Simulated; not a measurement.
## Electronic structure of FGaH₂OSi₂ in real space

```xyz
7

F    -0.8695   -0.3466    0.8186
Ga    3.0953   -1.4225    1.0348
O     1.5314   -0.7555    1.9905
Si    0.6651    0.1514    0.9727
Si    2.0816    0.8459   -0.6557
H     1.4182    1.6634   -1.7292
H     2.8804    1.8248    0.1687
```

Geometry: r2SCAN-D4/def2-SVP.

Theory: isolated molecule in a Gaussian basis; Kohn-Sham density functional theory, functional PBE0.

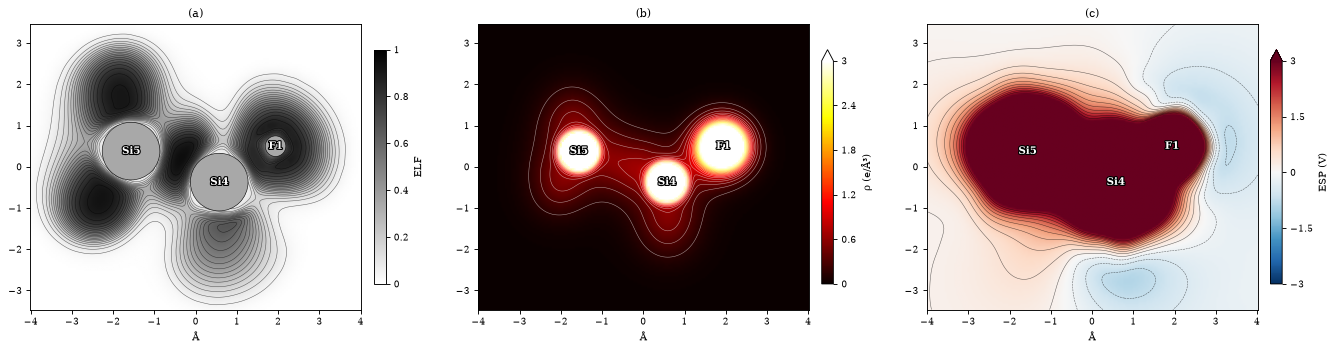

Figure 1. (a) ELF; (b) electron density; (c) electrostatic potential on the plane of atoms F1, Si4 and Si5. Grey discs cover the atomic cores in the ELF map.

What do the fields say about this system?

Answer.
- The plane passes through F and Si nuclei.
- Si–F (1.62 Å): the density is about 1.1 e/Å³ at the midpoint; the ELF peaks at about 0.85 in the valence shell of F, 0.6 Å from its nucleus, and is about 0.45 at the midpoint.
- Si–Si (2.27 Å): the density is about 0.61 e/Å³ at the midpoint; the ELF peaks at about 0.95 between the atoms (a shared electron pair).
- The ELF also peaks beside F1, away from the bonds: lone-pair regions.
- In this plane, outside the dense part of the molecule, the potential is most negative (−0.9 V) near O3, which lies off the plane.

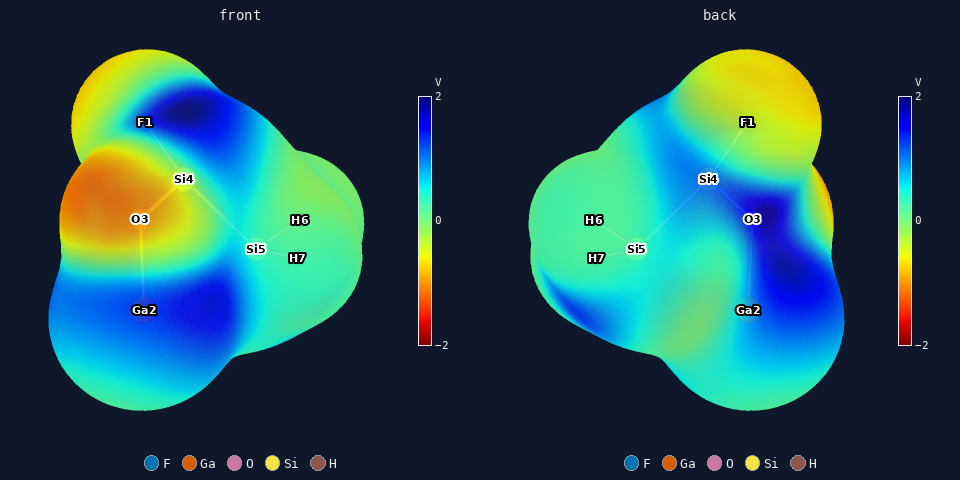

Figure 2. The molecular electrostatic potential painted on the density surface at 0.002 e/bohr³, seen from the front and from behind; the colour scale runs from red (negative) to blue (positive).

Where is the surface potential most negative and most positive?

Answer. The most negative region (about −1.2 V) lies over O3, the most positive (about +1.9 V) over Ga2 and Si4. O3 is a likely acceptor of a hydrogen bond.

How polar is the molecule by this calculation?

Answer. Its dipole moment is 1.34 D.

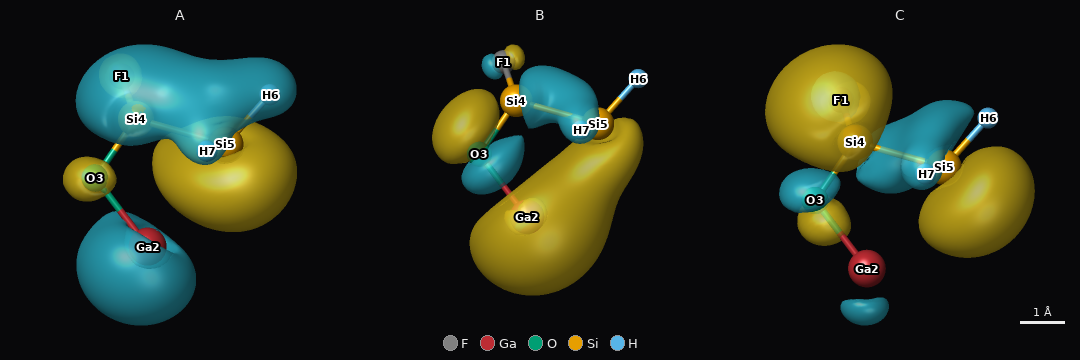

Figure 3. Three frontier orbitals at ±0.08 Å⁻³ᐟ² (yellow and cyan are the two phases), in no order.

Order the three orbitals by energy and name them.

Answer. B is the HOMO−1 (−7.92 eV). It lies mainly on Ga2 (about 60 %), O3 (about 20 %), Si5 (about 10 %) and Si4 (about 5 %). A is the HOMO (−6.43 eV). It lies mainly on Si5 (about 40 %), Ga2 (about 25 %) and Si4 (about 20 %). C is the LUMO (−2.38 eV). It lies mainly on Si4 (about 50 %), Si5 (about 30 %), Ga2 (about 5 %) and O3 (about 5 %).

What is the HOMO–LUMO gap?

Answer. 4.05 eV between the orbital energies.

The run behind this (7 atoms in its input) took 6.3 s of wall time on 2 threads of Intel Xeon 6975P-C (Granite Rapids). The command was `dft run input.yaml --threads 2 --pin off --max-ram 4350MiB --events-out events.jsonl --progress --plain --runs-dir runs`. The host was shared, so the time is rough. The program was a development build.
